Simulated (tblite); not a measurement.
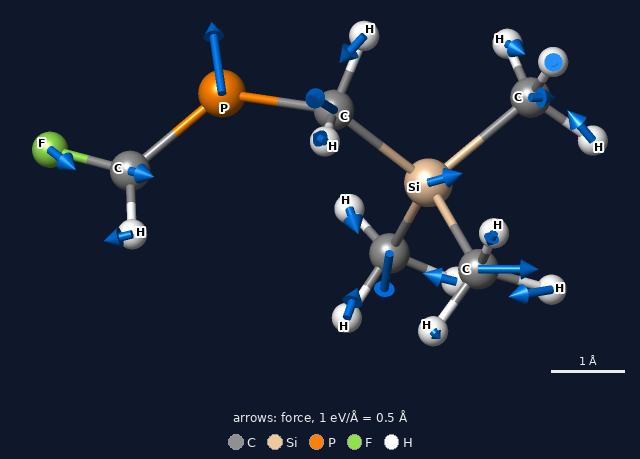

Starting geometry of C5H12FPSi with the computed forces as blue arrows. Style: ball-and-stick. Shown from a free direction.

Computed with GFN2-xTB geometry optimisation, gas phase (tblite). 

Q: Is this structure relaxed? If not, where do the atoms go?

A: It isn't relaxed: the largest force vector, on the P atom, is 2.42 eV/Å. The final displacements have little in common with the starting forces (cosine between the two patterns 0.13). The largest move after the best rigid fit is that of an H atom, 1.21 Å. Largest moves by element: H 1.21 Å, F 0.98 Å, C 0.83 Å, P 0.69 Å, Si 0.19 Å. Some distances before and after: C–Si 1.830 → 1.906 Å, C–Si 1.852 → 1.927 Å, C–H 1.133 → 1.085 Å, C–Si 1.870 → 1.907 Å. Bond angles that change, for instance: C–P–C 122.0° → 99.2°, F–C–H 120.9° → 111.5°, C–Si–C 116.1° → 108.9°. Among other motions, groups turn about C–Si by about 55°. After 150 geometry steps the energy has fallen by 96.9 kJ/mol. The run took 1.4 s on 1 thread of Arm Neoverse V1 (shared host).
